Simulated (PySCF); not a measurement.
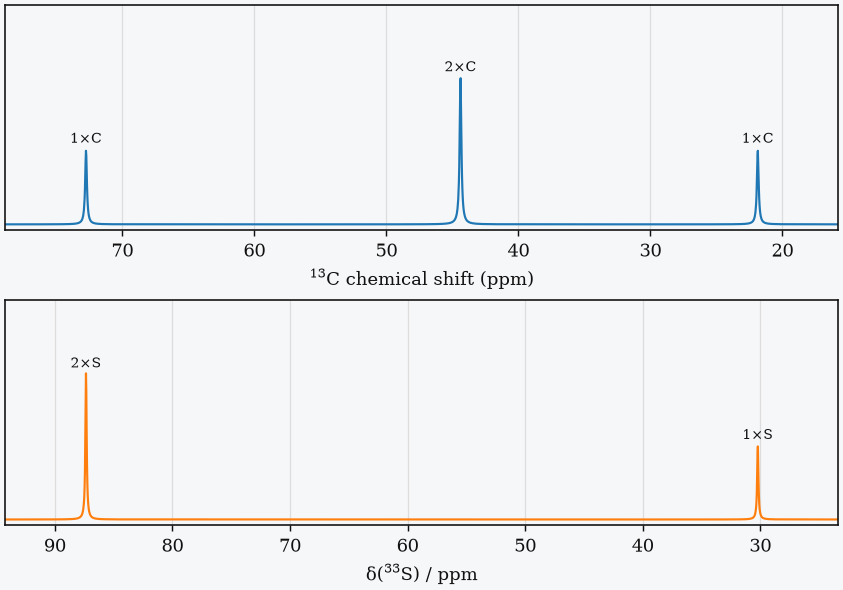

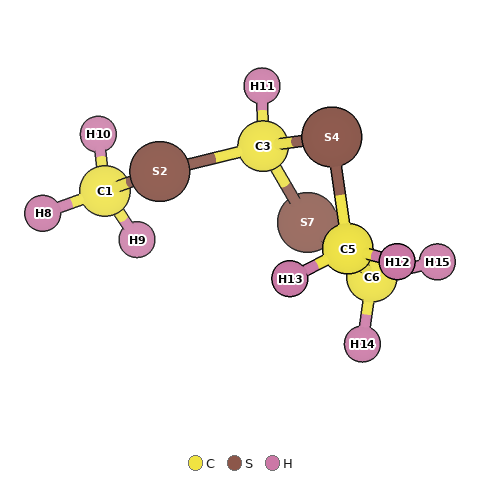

Spectrum and numbered structure of C₄H₈S₃, SMILES CSC1SCCS1. GIAO shifts, PBE0/pcSseg-1 (IEF-PCM methanol), PySCF, at a PBE0-D3(BJ)/def2-SVP geometry (no frequency check), against TMS for ¹³C and CS₂ for ³³S computed at the same level. fully decoupled, line heights follow the number of nuclei, widths are arbitrary (no quadrupolar broadening); values of one conformer, averaged over nuclei that symmetry, rotation about single bonds or ring flips exchange, these motions taken as fast; other conformers aren't averaged in.

Question: Which atoms give which ¹³C line?

Answer:
```tsv
δ (ppm)	nuclei	atoms
72.8	1	C3
44.4	2	C5, C6
21.9	1	C1
```

Question: Assign the ³³S signals to the numbered atoms.

Answer:
```csv
δ (ppm),nuclei,atoms
87.4,2,"S4, S7"
30.2,1,S2
```

The PBE0/pcSseg-1 NMR shielding run behind this (15 atoms in its input) needed 48 s of wall time on one thread of AMD EPYC, with a peak memory of 0.96 GiB. The host was shared, so the time is rough.
